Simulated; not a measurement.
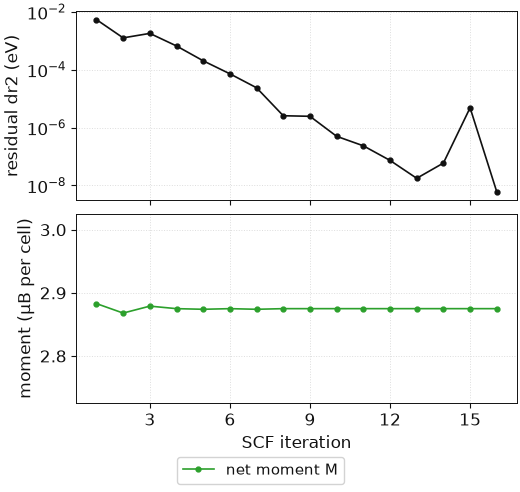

Figure. SCF iterations of a calculation: density residual dr2, magnetic moments. ErBi (Fm-3m, 2 atoms in the cell); DFT PBE+U, scalar-relativistic, plane waves, PAW; cutoff 420 eV, 8×8×8 k-mesh, Gaussian smearing of 0.05 eV, collinear spins, U = 4 eV on Er f. The run starts from the density of an earlier run. dr2 is the charge part; the magnetisation has a residual of its own.

The run converged; it took 16 iterations. The residual falls unevenly and jumps up by a factor of two or more twice on the way down, most sharply at step 15 (by a factor of about 80). From the first spectrum the program read the system as a metal and chose the Kerker preconditioner. The state reached needn't be the lowest one. The residual starts near 5 × 10⁻³ and ends near 6 × 10⁻⁹ eV. The net moment stays at 2.9 μB per cell.

The PBE+U single point behind this (2 atoms in its input) took 8.3 s of wall time on 8 threads of Arm Neoverse V1, with a peak memory of 0.83 GiB. The host was shared, and the program was a development build.
